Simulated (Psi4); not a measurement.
## BH2F: excited-state calculation

The run: excited-state calculation of BH2F. Method and program: TDA (CAM-B3LYP)/cc-pVQZ-F12, RKS (Psi4 1.11).

The geometry comes from this level: PBE0-D4/def2-TZVP.

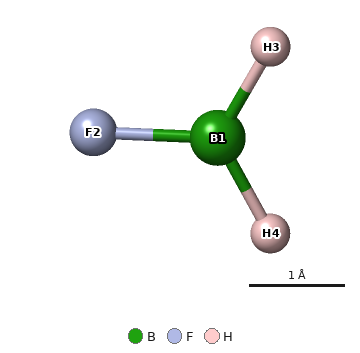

Figure 1. The structure as given in the input (ball-and-stick view, seen at a tilt; atoms are numbered from 1 in the order of the input).

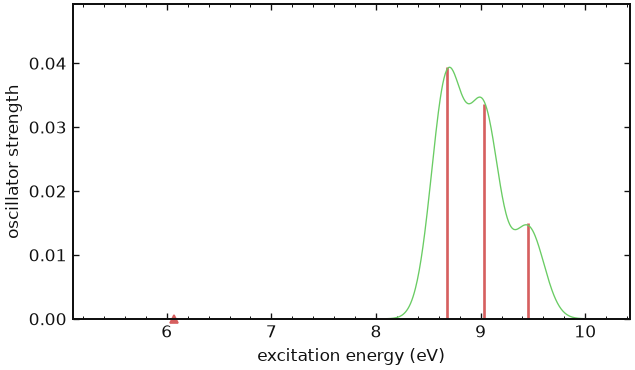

Figure 2. Computed excitations as sticks (degenerate states added up, dark ones marked on the axis), with a Gaussian envelope of 0.35 eV full width at half maximum, scaled to the tallest. Of the 4 states the lowest lies at 6.07 eV (f = 0.000); the strongest line is at 8.68 eV, or 143 nm (f = 0.039).

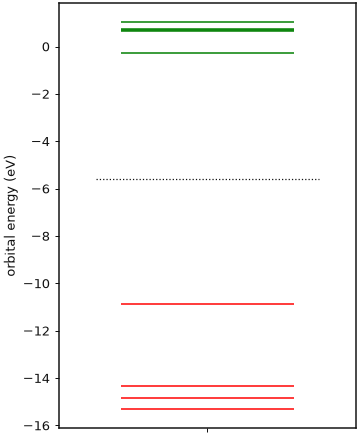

Figure 3. Orbital energies near the frontier; the dotted line parts filled from empty levels, and levels within 0.02 eV of each other stand side by side. Highest filled −10.88 eV, lowest empty −0.29 eV, 10.59 eV apart.

The input that produced these results follows, with the program's output.

### Input (bfh2.dat)
```python
memory 1600 mb

molecule {
  0 1
  B     -0.027300    -0.004000    -0.030800
  F      1.061200    -0.296700     0.649900
  H     -1.012500    -0.649100     0.186200
  H      0.034200     0.889600    -0.825600
  units angstrom
  symmetry c1
}

set {
  basis                cc-pVQZ-F12
  puream               true
  scf_type             df
  dft_radial_points    99
  dft_spherical_points 590
  save_jk              true
}

from psi4.driver.procrouting.response.scf_response import tdscf_excitations
energy_value, wavefunction = energy('cam-b3lyp', return_wfn=True)
states = tdscf_excitations(wavefunction, states=4, tda=True)
```

Launched with:
```bash
psi4 bfh2.dat bfh2.out -n 1
```

### What the program printed
```
Psi4 1.11 release

   => Loading Basis Set <=

    Name: CC-PVQZ-F12
    Role: ORBITAL
    Keyword: BASIS

         ---------------------------------------------------------
                                   SCF
                              RKS Reference
                        1 Threads,   1525 MiB Core
         ---------------------------------------------------------

  ==> Geometry <==

    Molecular point group: c1
    Full point group: C1

    Geometry (in Angstrom), charge = 0, multiplicity = 1:

       Center              X                  Y                   Z               Mass
    ------------   -----------------  -----------------  -----------------  -----------------
         B           -0.616700893711     0.165828580121    -0.385652607162    11.009305360000
         F            0.471799106289    -0.126871419879     0.295047392838    18.998403162730
         H           -1.601900893711    -0.479271419879    -0.168652607162     1.007825032230
         H           -0.555200893711     1.059428580121    -1.180452607162     1.007825032230

  Running in c1 symmetry.

  Rotational constants: A =      7.45578  B =      1.07051  C =      0.93610 [cm^-1]
  Rotational constants: A = 223518.73916  B =  32093.00117  C =  28063.60596 [MHz]
  Nuclear repulsion =   27.175758468175218

  Charge       = 0
  Multiplicity = 1
  Electrons    = 16
  Nalpha       = 8
  Nbeta        = 8

  ==> Algorithm <==

  SCF Algorithm Type is DF.
  DIIS enabled.
  MOM disabled.
  Fractional occupation disabled.
  Guess Type is SAD.
  Energy threshold   = 1.00e-06
  Density threshold  = 1.00e-06
  Integral threshold = 1.00e-12

  ==> Primary Basis <==

  Basis Set: CC-PVQZ-F12
    Blend: CC-PVQZ-F12
    Number of shells: 70
    Number of basis functions: 242
    Number of Cartesian functions: 302
    Spherical Harmonics?: true
    Max angular momentum: 4

  ==> DFT Potential <==

   => LibXC <=

    Version 7.1.2

   => Composite Functional: CAM-B3LYP <=

    CAM-B3LYP Hyb-GGA Exchange-Correlation Functional

    Deriv               =              1
    GGA                 =           TRUE
    Meta                =          FALSE

    Exchange Hybrid     =           TRUE
    MP2 Hybrid          =          FALSE

   => Exchange Functionals <=

    0.3500         Becke 88 [omega = 0.3300]
    0.4600   Short-range recipe for B88 functional - erf [omega = 0.3300]

   => Exact (HF) Exchange <=

    0.4600            HF,LR [omega = 0.3300]
    0.1900               HF

   => Correlation Functionals <=

    0.1900   Vosko, Wilk & Nusair (VWN5)
    0.8100   Lee, Yang & Parr

   => LibXC Density Thresholds  <==

    XC_HYB_GGA_XC_CAM_B3LYP:  1.00E-14

   => Molecular Quadrature <=

    Radial Scheme          =       TREUTLER
    Pruning Scheme         =           NONE
    Nuclear Scheme         =       TREUTLER

    Blocking Scheme        =         OCTREE
    BS radius alpha        =              1
    Pruning alpha          =              1
    Radial Points          =             99
    Spherical Points       =            590
    Total Points           =         227702
    Total Blocks           =           1674
    Max Points             =            256
    Max Functions          =            242
    Weights Tolerance      =       1.00E-15

   => Loading Basis Set <=

    Name: (CC-PVQZ-F12 AUX)
    Role: JKFIT
    Keyword: DF_BASIS_SCF

  ==> Integral Setup <==

  DFHelper Memory: AOs need 0.616 GiB; user supplied 0.616 GiB.
  SCF_SUBTYPE=INCORE selected. In-core MEM_DF algorithm will be used.
  Using in-core AOs.

  ==> MemDFJK: Density-Fitted J/K Matrices <==

    J tasked:                   Yes
    K tasked:                   Yes
    wK tasked:                  Yes
    Omega:                3.300E-01
    Memory [MiB]:               630
    Algorithm:                 Core
    Schwarz Cutoff:           1E-12
    Mask sparsity (%):       0.4201
    Fitting Condition:        1E-10

   => Auxiliary Basis Set <=

  Basis Set: (CC-PVQZ-F12 AUX)
    Blend: CC-PV5Z-JKFIT
    Number of shells: 98
    Number of basis functions: 458
    Number of Cartesian functions: 668
    Spherical Harmonics?: true
    Max angular momentum: 6

  Cached 33.3% of DFT collocation blocks in 0.452 [GiB].

  Minimum eigenvalue in the overlap matrix is 3.1637106440E-05.
  Reciprocal condition number of the overlap matrix is 3.5660673514E-06.
    Using symmetric orthogonalization.

  ==> Pre-Iterations <==

  SCF Guess: Superposition of Atomic Densities via on-the-fly atomic UHF (no occupation information).

   -------------------------
    Irrep   Nso     Nmo
   -------------------------
     A        242     242
   -------------------------
    Total     242     242
   -------------------------

  ==> Iterations <==

                           Total Energy        Delta E     RMS |[F,P]|

   @DF-RKS iter SAD:  -125.27246868343670   -1.25272e+02   0.00000e+00
   @DF-RKS iter   1:  -125.90771845777699   -6.35250e-01   1.45854e-03 ADIIS/DIIS
   @DF-RKS iter   2:  -125.90513471396072    2.58374e-03   1.69487e-03 ADIIS/DIIS
   @DF-RKS iter   3:  -125.94780372339312   -4.26690e-02   1.88271e-04 ADIIS/DIIS
   @DF-RKS iter   4:  -125.94856903213736   -7.65309e-04   2.62174e-05 DIIS
   @DF-RKS iter   5:  -125.94858416672251   -1.51346e-05   3.41917e-06 DIIS
   @DF-RKS iter   6:  -125.94858454316278   -3.76440e-07   5.19929e-07 DIIS
  Energy and wave function converged.

  ==> Post-Iterations <==

   Electrons on quadrature grid:
      Ntotal   =   15.9999999751 ; deviation = -2.485e-08

    Orbital Energies [Eh]
    ---------------------

    Doubly Occupied:

       1A    -24.773298     2A     -6.886139     3A     -1.308697
       4A     -0.648156     5A     -0.562773     6A     -0.544945
       7A     -0.526365     8A     -0.399989

    Virtual:

       9A     -0.010655    10A      0.023964    11A      0.025632
      12A      0.026749    13A      0.037632    14A      0.096346
      15A      0.117081    16A      0.126771    17A      0.133910
      18A      0.137663    19A      0.140999    20A      0.169070
      21A      0.192564    22A      0.205777    23A      0.275201
      24A      0.280245    25A      0.295661    26A      0.310187
      27A      0.383164    28A      0.399430    29A      0.425505
      30A      0.449794    31A      0.455085    32A      0.490013
      33A      0.493440    34A      0.502260    35A      0.523807
      36A      0.555327    37A      0.563962    38A      0.575000
      39A      0.612122    40A      0.620594    41A      0.621266
      42A      0.637640    43A      0.677438    44A      0.679485
      45A      0.683980    46A      0.694046    47A      0.729620
      48A      0.768866    49A      0.811988    50A      0.947608
      51A      0.973621    52A      0.986175    53A      1.042356
      54A      1.109168    55A      1.143677    56A      1.150683
      57A      1.206439    58A      1.251658    59A      1.274924
      60A      1.283117    61A      1.286187    62A      1.327964
      63A      1.340457    64A      1.391913    65A      1.399283
      66A      1.419345    67A      1.462569    68A      1.468737
      69A      1.482290    70A      1.500974    71A      1.507078
      72A      1.543363    73A      1.553223    74A      1.590618
      75A      1.658491    76A      1.688205    77A      1.741759
      78A      1.747905    79A      1.774671    80A      1.797506
      81A      1.819378    82A      1.837324    83A      1.864873
      84A      1.897568    85A      1.911310    86A      1.948976
      87A      1.952023    88A      2.078000    89A      2.111037
      90A      2.151949    91A      2.257251    92A      2.267384
      93A      2.287966    94A      2.362579    95A      2.388717
      96A      2.473791    97A      2.477492    98A      2.480545
      99A      2.553069   100A      2.554492   101A      2.577452
     102A      2.624474   103A      2.649962   104A      2.657588
     105A      2.657844   106A      2.716520   107A      2.749230
     108A      2.768422   109A      2.875372   110A      2.897776
     111A      2.927761   112A      2.996808   113A      3.028188
     114A      3.043569   115A      3.094004   116A      3.119766
     117A      3.145375   118A      3.178397   119A      3.249408
     120A      3.260734   121A      3.291469   122A      3.522668
     123A      3.573130   124A      3.606346   125A      3.612503
     126A      3.668436   127A      3.680516   128A      3.714137
     129A      3.724752   130A      3.752886   131A      3.846191
     132A      3.878364   133A      3.986638   134A      4.069681
     135A      4.086497   136A      4.118658   137A      4.151577
     138A      4.229655   139A      4.316186   140A      4.327737
     141A      4.388674   142A      4.439311   143A      4.483417
     144A      4.568211   145A      4.572455   146A      4.577497
     147A      4.598251   148A      4.643485   149A      4.729720
     150A      4.743431   151A      4.883361   152A      4.883523
     153A      4.920567   154A      4.975276   155A      5.048567
     156A      5.158397   157A      5.201229   158A      5.291808
     159A      5.332958   160A      5.411397   161A      5.608280
     162A      5.633233   163A      5.650309   164A      5.717900
     165A      5.897025   166A      5.898891   167A      5.918375
     168A      5.923393   169A      5.970866   170A      6.049635
     171A      6.125609   172A      6.241536   173A      6.272154
     174A      6.433734   175A      6.500216   176A      6.538004
     177A      6.584360   178A      6.688829   179A      6.775908
     180A      6.975032   181A      7.011028   182A      7.104162
     183A      7.147303   184A      7.446971   185A      7.551692
     186A      7.597863   187A      7.693409   188A      7.836952
     189A      7.974902   190A      8.407352   191A      8.737991
     192A      9.880389   193A      9.965262   194A     10.355085
     195A     10.407146   196A     10.559588   197A     10.751989
     198A     10.808101   199A     11.005297   200A     11.264060
     201A     11.568942   202A     11.571285   203A     11.643196
     204A     11.740788   205A     11.741773   206A     11.807579
     207A     11.887839   208A     12.061633   209A     12.224307
     210A     12.393958   211A     12.452356   212A     12.457444
     213A     12.565831   214A     12.700031   215A     13.017689
     216A     13.087736   217A     14.177707   218A     14.529593
     219A     14.583785   220A     15.965522   221A     16.631082
     222A     16.835440   223A     17.312985   224A     17.611647
     225A     18.418146   226A     20.136053   227A     20.151765
     228A     20.433268   229A     20.448545   230A     20.587717
     231A     20.775204   232A     21.307763   233A     27.020769
     234A     31.303273   235A     31.345480   236A     31.676519
     237A     31.914632   238A     32.635419   239A     55.661583
     240A     55.856349   241A     57.028210   242A     77.561751

    Final Occupation by Irrep:
              A
    DOCC [     8 ]
    NA   [     8 ]
    NB   [     8 ]

  @DF-RKS Final Energy:  -125.94858454316278

   => Energetics <=

    Nuclear Repulsion Energy =             27.1757584681752178
    One-Electron Energy =                -227.2882653333699068
    Two-Electron Energy =                  85.3442673871974762
    DFT Exchange-Correlation Energy =     -11.1803450651655627
    Empirical Dispersion Energy =           0.0000000000000000
    VV10 Nonlocal Energy =                  0.0000000000000000
    Total Energy =                       -125.9485845431627808

Computation Completed

Properties will be evaluated at   0.000000,   0.000000,   0.000000 [a0]

Properties computed using the SCF density matrix

 Multipole Moments:

 ------------------------------------------------------------------------------------
     Multipole            Electronic (a.u.)      Nuclear  (a.u.)        Total (a.u.)
 ------------------------------------------------------------------------------------

 L = 1.  Multiply by 2.5417464519 to convert [e a0] to [Debye]
 Dipole X            :          1.6180793           -1.8791707           -0.2610914
 Dipole Y            :         -0.4352779            0.5054210            0.0701431
 Dipole Z            :          1.0120986           -1.1752995           -0.1632009
 Magnitude           :                                                    0.3157900

 ------------------------------------------------------------------------------------

	total time  =         38 seconds =       0.63 minutes

******************************************************************************************
**********                               WARNING                                **********
**********       The names of excited state variables changed between 1.5       **********
**********     and 1.6. For a quick solution, remove the symmetry specifier     **********
**********   from the variable name. For full details, see 'Notes on Psivars'   **********
**********                        in the documentation.                         **********
******************************************************************************************

         ---------------------------------------------------------
                         TDSCF excitation energies
         ---------------------------------------------------------

  ==> Options <==

     Residual threshold  : 1.0000e-04
     Initial guess       : denominators
     Reference           : RHF
     Solver type         : TDA (Davidson)

  ==> Requested Excitations <==

      4 singlet states with A symmetry

  ==> Seeking the lowest 4 singlet states with A symmetry

                         Generalized Davidson Solver

  ==> Options <==

    Max number of iterations        = 60
    Eigenvector tolerance           = 1.0000e-04
    Max number of expansion vectors = 800

  => Iterations <=
                           Max[D[value]]     Max[|R|]   # vectors
  DavidsonSolver iter   1:   3.49240e-01  4.50718e-02     16
  DavidsonSolver iter   2:   4.84252e-03  1.15761e-02     20
  DavidsonSolver iter   3:   1.12651e-04  3.08353e-03     24
  DavidsonSolver iter   4:   5.05402e-06  7.06408e-04     28
  DavidsonSolver iter   5:   3.31236e-07  1.94749e-04     32
  DavidsonSolver iter   6:   2.71895e-08  8.61275e-05     33      Converged

******************************************************************************************
**********                               WARNING                                **********
**********  Length-gauge rotatory strengths are **NOT** gauge-origin invariant  **********
******************************************************************************************

                                    Excitation Energy         Total Energy        Oscillator Strength             Rotatory Strength
     #   Sym: GS->ES (Trans)        au              eV              au          au (length)    au (velocity)    au (length)    au (velocity)
    ---- -------------------- --------------- --------------- --------------- --------------- --------------- --------------- ---------------
     1        A->A (1 A)       0.22308         6.07026        -125.72551       0.0000          0.0000         -0.0000          0.0000
     2        A->A (1 A)       0.31891         8.67798        -125.62967       0.0394          0.0275          0.0000          0.0000
     3        A->A (1 A)       0.33187         9.03073        -125.61671       0.0336          0.0432         -0.0000         -0.0000
     4        A->A (1 A)       0.34754         9.45698        -125.60105       0.0150          0.0152         -0.0000         -0.0000

Contributing excitations
Only contributions with abs(coeff) > 1.00e-01 will be printed:

Excited State    1 (1 A):   0.22308 au   204.25 nm f = 0.0000
  Sums of squares: Xssq =  1.000000e+00
      8a  ->   9a     0.950736 (90.390%)
      8a  ->  13a     0.280776 ( 7.884%)
      8a  ->  20a     0.124337 ( 1.546%)

Excited State    2 (1 A):   0.31891 au   142.87 nm f = 0.0394
  Sums of squares: Xssq =  1.000000e+00
      8a  ->  10a     0.118377 ( 1.401%)
      8a  ->  11a    -0.946901 (89.662%)
      8a  ->  14a     0.222866 ( 4.967%)
      8a  ->  15a    -0.103849 ( 1.078%)
      8a  ->  21a     0.143946 ( 2.072%)

Excited State    3 (1 A):   0.33187 au   137.29 nm f = 0.0336
  Sums of squares: Xssq =  1.000000e+00
      8a  ->  10a    -0.887093 (78.693%)
      8a  ->  11a    -0.198547 ( 3.942%)
      8a  ->  14a    -0.397924 (15.834%)

Excited State    4 (1 A):   0.34754 au   131.10 nm f = 0.0150
  Sums of squares: Xssq =  1.000000e+00
      8a  ->  12a    -0.968174 (93.736%)
      8a  ->  16a    -0.218932 ( 4.793%)

******************************************************************************************
**********                               WARNING                                **********
**********       The names of excited state variables changed between 1.5       **********
**********     and 1.6. For a quick solution, remove the symmetry specifier     **********
**********   from the variable name. For full details, see 'Notes on Psivars'   **********
**********                        in the documentation.                         **********
******************************************************************************************

    Psi4 run time: 0:02:24.82
```

### Results in brief

- outcome: converged
- total energy: −125.948585 hartree
- basis functions: 242
- HOMO: −10.88 eV
- LUMO: −0.29 eV
- dipole moment: 0.80 D
- lowest excitation: 6.07 eV
- hardware: 1 thread of Intel Xeon @ 2.50GHz (Skylake/Cascade Lake), 176 GiB of memory available, shared host
- wall time: 2.5 min
- peak memory: 1.3 GiB
